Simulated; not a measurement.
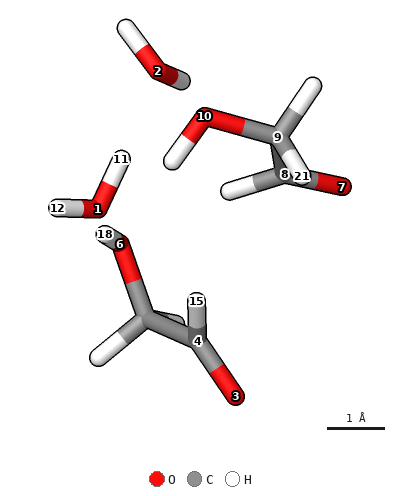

The structure as given in the input (stick view, seen at a tilt; atoms are numbered from 1 in the order of the input). Bond lengths as drawn: C–C 1.51 Å, C–H 1.09 to 1.11 Å, C–O 1.20 to 1.41 Å and H–O 0.96 to 0.99 Å.

# Geometry relaxation of C$_{4}$H$_{12}$O$_{6}$ (part 1 of 2)

System: C$_{4}$H$_{12}$O$_{6}$, SMILES O.O.O=CCO.O=CCO.
Method: RKS PBE-D4/def2-SVP.

The geometry comes from this level: GFN2-xTB. Figures and captions count atoms from 1; the log counts them from 0 in places.

### The input
```yaml
crystal:
  periodic: [false, false, false]
  atoms:
    - { symbol: O, position_ang: [2.03615, 0.82078, 1.99289] }
    - { symbol: O, position_ang: [0.52257, -1.11614, 3.11262] }
    - { symbol: O, position_ang: [0.07225, 3.15831, -1.19641] }
    - { symbol: C, position_ang: [0.55442, 2.21724, -0.63286] }
    - { symbol: C, position_ang: [1.25769, 1.07482, -1.32591] }
    - { symbol: O, position_ang: [1.48618, -0.03758, -0.49823] }
    - { symbol: O, position_ang: [-2.82547, -1.40525, -2.00335] }
    - { symbol: C, position_ang: [-1.79828, -1.4779, -1.39242] }
    - { symbol: C, position_ang: [-1.66383, -1.28705, 0.09801] }
    - { symbol: O, position_ang: [-0.41042, -1.66401, 0.60203] }
    - { symbol: H, position_ang: [1.47506, 0.19834, 2.5029] }
    - { symbol: H, position_ang: [2.80555, 1.00263, 2.53347] }
    - { symbol: H, position_ang: [0.93049, -1.91471, 3.44745] }
    - { symbol: H, position_ang: [0.0568, -1.36632, 2.29118] }
    - { symbol: H, position_ang: [0.5405, 2.12147, 0.47076] }
    - { symbol: H, position_ang: [2.21514, 1.46318, -1.71364] }
    - { symbol: H, position_ang: [0.663, 0.73916, -2.18172] }
    - { symbol: H, position_ang: [1.82295, 0.28698, 0.36888] }
    - { symbol: H, position_ang: [-0.82992, -1.66924, -1.8977] }
    - { symbol: H, position_ang: [-2.42237, -1.87946, 0.61925] }
    - { symbol: H, position_ang: [-1.87523, -0.22453, 0.30579] }
    - { symbol: H, position_ang: [0.29101, -1.16753, 0.12016] }
basis:
  gaussian: { orbitals: def2-SVP }
hamiltonian:
  xc: pbe
  dispersion: d4
relax:
  f_tol: 0.03
  max_steps: 200
```

Run on 8 threads of Intel Xeon (Sapphire Rapids), 64 GiB of memory available, shared host.

Launch command:
```bash
dft run input.yaml --threads 8 --pin off --max-ram 22528MiB --backend cpu --events-out ev --progress --plain --runs-dir out
```

### What the program printed
```
The last accepted step is kept in [file] (removed where the run ends without a failure and the disk answers)
Engine: dft, x86_64-unknown-linux-gnu
Functional definition: PBE
  parameter kappa = 0.804
  parameter beta = 0.06672455060314922
  exchange = pbe_x(kappa = kappa, mu = beta*pi^2/3)
  correlation = pbe_c(beta = beta)
2186 factors; their error is unknown
mean field evaluation 1: about -16574.9628 eV, gradient 1.0e2 eV
mean field evaluation 2: about -16539.0505 eV, gradient 1.7e2 eV
mean field evaluation 4: about -16594.0118 eV, gradient 1.0e1 eV
mean field evaluation 8: about -16594.2005 eV, gradient 3.0e-1 eV
mean field evaluation 16: about -16594.1108 eV, gradient 2.0e-3 eV
mean field -16594.11076222 eV, -609.8223226194 hartree, gradient 2.3e-5 eV, S^2 0.000000; 0 other end points of the search recorded, 0 dependent functions left out
the calculation of the forces begins
reference -16594.11080326 eV, -609.8223241274 hartree; 42, 42 occupied and 158, 158 virtual orbitals, 2186 factors
relax step   1: F+E_penalty+E_count = -16594.50454108 eV  Δ(F+E_penalty+E_count) = +0.000e0 eV  max|allowed force component| = 1.231e0 eV/Å  Δτ_max = 0.0000 Å  (32 SCF iters, accepted)
these checks for a lower state are left out or cut short: starts, cluster_reference, orbital_swaps, neighbouring_geometries, increment
2186 factors; their error is unknown
mean field -16594.26844409 eV, -609.8281173211 hartree, gradient 1.2e-5 eV, S^2 0.000000; 0 other end points of the search recorded, 0 dependent functions left out
[... from here on the field's lines of each further geometry are left out, up to the last ...]
relax step   2: F+E_penalty+E_count = -16594.66429227 eV  Δ(F+E_penalty+E_count) = -1.598e-1 eV  max|allowed force component| = 4.657e-1 eV/Å  Δτ_max = 0.1109 Å  (32 SCF iters, accepted)
relax step   3: F+E_penalty+E_count = -16594.69535719 eV  Δ(F+E_penalty+E_count) = -3.106e-2 eV  max|allowed force component| = 6.425e-1 eV/Å  Δτ_max = 0.1442 Å  (32 SCF iters, accepted)
relax step   4: F+E_penalty+E_count = -16594.72801816 eV  Δ(F+E_penalty+E_count) = -3.266e-2 eV  max|allowed force component| = 2.438e-1 eV/Å  Δτ_max = 0.2000 Å  (31 SCF iters, accepted)
relax step   5: F+E_penalty+E_count = -16594.73686638 eV  Δ(F+E_penalty+E_count) = -8.848e-3 eV  max|allowed force component| = 1.081e-1 eV/Å  Δτ_max = 0.0253 Å  (33 SCF iters, accepted)
relax step   6: F+E_penalty+E_count = -16594.73903826 eV  Δ(F+E_penalty+E_count) = -2.172e-3 eV  max|allowed force component| = 2.379e-1 eV/Å  Δτ_max = 0.1184 Å  (32 SCF iters, accepted)
relax step   7: F+E_penalty+E_count = -16594.74443610 eV  Δ(F+E_penalty+E_count) = -5.398e-3 eV  max|allowed force component| = 1.711e-1 eV/Å  Δτ_max = 0.1731 Å  (34 SCF iters, accepted)
relax step   8: F+E_penalty+E_count = -16594.74969213 eV  Δ(F+E_penalty+E_count) = -5.256e-3 eV  max|allowed force component| = 9.656e-2 eV/Å  Δτ_max = 0.0512 Å  (34 SCF iters, accepted)
relax step   9: F+E_penalty+E_count = -16594.75314444 eV  Δ(F+E_penalty+E_count) = -3.452e-3 eV  max|allowed force component| = 5.747e-2 eV/Å  Δτ_max = 0.1176 Å  (33 SCF iters, accepted)
relax step  10: F+E_penalty+E_count = -16594.75396278 eV  Δ(F+E_penalty+E_count) = -8.183e-4 eV  max|allowed force component| = 2.411e-1 eV/Å  Δτ_max = 0.1952 Å  (31 SCF iters, accepted)
relax step  11: F+E_penalty+E_count = -16594.75362474 eV  Δ(F+E_penalty+E_count) = +3.380e-4 eV  max|allowed force component| = 3.800e-1 eV/Å  Δτ_max = 0.1123 Å  (33 SCF iters, rejected (line search))
relax step  12: F+E_penalty+E_count = -16594.75847757 eV  Δ(F+E_penalty+E_count) = -4.515e-3 eV  max|allowed force component| = 7.294e-2 eV/Å  Δτ_max = 0.0562 Å  (33 SCF iters, accepted)
relax step  13: F+E_penalty+E_count = -16594.76061899 eV  Δ(F+E_penalty+E_count) = -2.141e-3 eV  max|allowed force component| = 5.285e-2 eV/Å  Δτ_max = 0.1000 Å  (33 SCF iters, accepted)
relax step  14: F+E_penalty+E_count = -16594.76109687 eV  Δ(F+E_penalty+E_count) = -4.779e-4 eV  max|allowed force component| = 1.799e-1 eV/Å  Δτ_max = 0.0817 Å  (32 SCF iters, accepted)
relax step  15: F+E_penalty+E_count = -16594.76179757 eV  Δ(F+E_penalty+E_count) = -7.007e-4 eV  max|allowed force component| = 7.723e-2 eV/Å  Δτ_max = 0.0116 Å  (34 SCF iters, accepted)
relax step  16: F+E_penalty+E_count = -16594.76082489 eV  Δ(F+E_penalty+E_count) = +9.727e-4 eV  max|allowed force component| = 1.312e-1 eV/Å  Δτ_max = 0.0278 Å  (33 SCF iters, rejected (line search))
relax step  17: F+E_penalty+E_count = -16594.76219459 eV  Δ(F+E_penalty+E_count) = -3.970e-4 eV  max|allowed force component| = 3.917e-2 eV/Å  Δτ_max = 0.0139 Å  (34 SCF iters, accepted)
relax step  18: F+E_penalty+E_count = -16594.76259360 eV  Δ(F+E_penalty+E_count) = -3.990e-4 eV  max|allowed force component| = 8.156e-2 eV/Å  Δτ_max = 0.0653 Å  (33 SCF iters, accepted)
relax step  19: F+E_penalty+E_count = -16594.76255998 eV  Δ(F+E_penalty+E_count) = +3.362e-5 eV  max|allowed force component| = 9.957e-2 eV/Å  Δτ_max = 0.0583 Å  (32 SCF iters, rejected (line search))
relax step  20: F+E_penalty+E_count = -16594.76325955 eV  Δ(F+E_penalty+E_count) = -6.659e-4 eV  max|allowed force component| = 2.507e-2 eV/Å  Δτ_max = 0.0285 Å  (33 SCF iters, accepted)
relax step  21: F+E_penalty+E_count = -16594.76352663 eV  Δ(F+E_penalty+E_count) = -2.671e-4 eV  max|allowed force component| = 3.066e-2 eV/Å  Δτ_max = 0.0339 Å  (33 SCF iters, accepted)
relax step  22: F+E_penalty+E_count = -16594.76380063 eV  Δ(F+E_penalty+E_count) = -2.740e-4 eV  max|allowed force component| = 6.182e-2 eV/Å  Δτ_max = 0.0479 Å  (33 SCF iters, accepted)
relax step  23: F+E_penalty+E_count = -16594.76403383 eV  Δ(F+E_penalty+E_count) = -2.332e-4 eV  max|allowed force component| = 6.488e-2 eV/Å  Δτ_max = 0.0138 Å  (34 SCF iters, accepted)
relax step  24: F+E_penalty+E_count = -16594.76445749 eV  Δ(F+E_penalty+E_count) = -4.237e-4 eV  max|allowed force component| = 3.452e-2 eV/Å  Δτ_max = 0.0354 Å  (33 SCF iters, accepted)
relax step  25: F+E_penalty+E_count = -16594.76472970 eV  Δ(F+E_penalty+E_count) = -2.722e-4 eV  max|allowed force component| = 3.659e-2 eV/Å  Δτ_max = 0.0428 Å  (33 SCF iters, accepted)
relax step  26: F+E_penalty+E_count = -16594.76502065 eV  Δ(F+E_penalty+E_count) = -2.910e-4 eV  max|allowed force component| = 3.631e-2 eV/Å  Δτ_max = 0.0547 Å  (33 SCF iters, accepted)
relax step  27: F+E_penalty+E_count = -16594.76527735 eV  Δ(F+E_penalty+E_count) = -2.567e-4 eV  max|allowed force component| = 4.592e-2 eV/Å  Δτ_max = 0.0445 Å  (33 SCF iters, accepted)
relax step  28: F+E_penalty+E_count = -16594.76548407 eV  Δ(F+E_penalty+E_count) = -2.067e-4 eV  max|allowed force component| = 5.104e-2 eV/Å  Δτ_max = 0.0342 Å  (33 SCF iters, accepted)
relax step  29: F+E_penalty+E_count = -16594.76546726 eV  Δ(F+E_penalty+E_count) = +1.681e-5 eV  max|allowed force component| = 6.649e-2 eV/Å  Δτ_max = 0.0823 Å  (33 SCF iters, rejected (line search))
relax step  30: F+E_penalty+E_count = -16594.76575976 eV  Δ(F+E_penalty+E_count) = -2.757e-4 eV  max|allowed force component| = 2.823e-2 eV/Å  Δτ_max = 0.0395 Å  (33 SCF iters, accepted)
relax step  31: F+E_penalty+E_count = -16594.76588393 eV  Δ(F+E_penalty+E_count) = -1.242e-4 eV  max|allowed force component| = 9.025e-2 eV/Å  Δτ_max = 0.0972 Å  (33 SCF iters, accepted)
relax step  32: F+E_penalty+E_count = -16594.76534556 eV  Δ(F+E_penalty+E_count) = +5.384e-4 eV  max|allowed force component| = 1.474e-1 eV/Å  Δτ_max = 0.0767 Å  (34 SCF iters, rejected (line search))
relax step  33: F+E_penalty+E_count = -16594.76625325 eV  Δ(F+E_penalty+E_count) = -3.693e-4 eV  max|allowed force component| = 2.073e-2 eV/Å  Δτ_max = 0.0156 Å  (35 SCF iters, accepted)
the calculation of the forces begins
reference -16594.34845202 eV, -609.8310575583 hartree; 42, 42 occupied and 158, 158 virtual orbitals, 2186 factors
relax step  34: F+E_penalty+E_count = -16594.76644206 eV  Δ(F+E_penalty+E_count) = -1.888e-4 eV  max|allowed force component| = 2.836e-2 eV/Å  Δτ_max = 0.0320 Å  (34 SCF iters, accepted)
2186 factors; their error is unknown
mean field evaluation 256: about -16538.9256 eV, gradient 1.7e2 eV
```

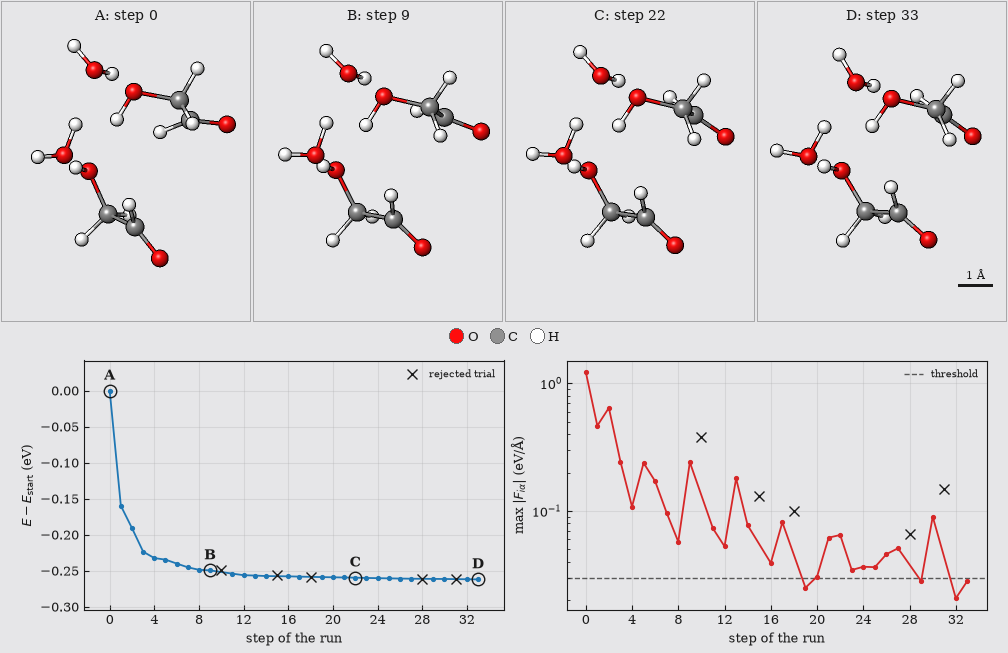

Frames of the relaxation (ball-and-stick view, seen at a tilt) above the curves, on which the letters mark them (the first geometry is step 0 here and step 1 in the log).

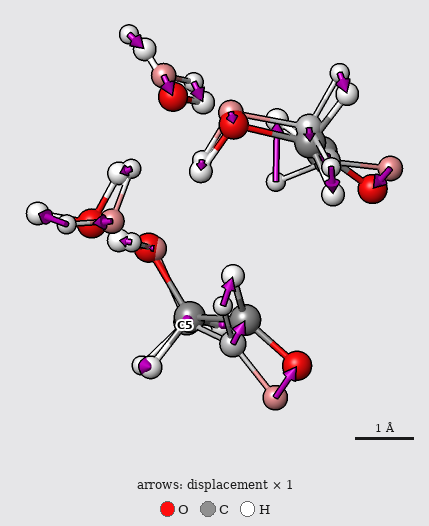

Start (faint) and end (solid) with the displacements as pink arrows, at true length (ball-and-stick view, seen at a tilt). The two geometries are laid on each other by the best rigid fit. Over 33 geometry steps the energy falls by 0.262 eV. The largest force component goes from 1.2 to 0.028 eV/Å. The line search rejected the trial steps at points 10, 15, 18, 28, 31 (counted from 0) and went back. The atom that moves furthest after the best rigid fit is H19 (1.10 Å). Largest moves by element: H 1.10 Å, O 0.70 Å, C 0.49 Å. Distances before and after: O1–H11 0.981 → 1.016 Å, O10–H22 0.985 → 1.015 Å, O2–H14 0.977 → 1.005 Å, C8–H19 1.109 → 1.136 Å. Among the angles that change: H13–O2–H14 106.5° → 103.0°, O10–C9–H21 111.3° → 114.5°, C8–C9–H20 109.9° → 106.7°. (Atoms are counted from 1 in the order of the input.)

Timing: the run behind this (22 atoms in its input) took 56 s on 8 threads of Intel Xeon Platinum 8488C (Sapphire Rapids). The machine was shared, and the program was a development build.
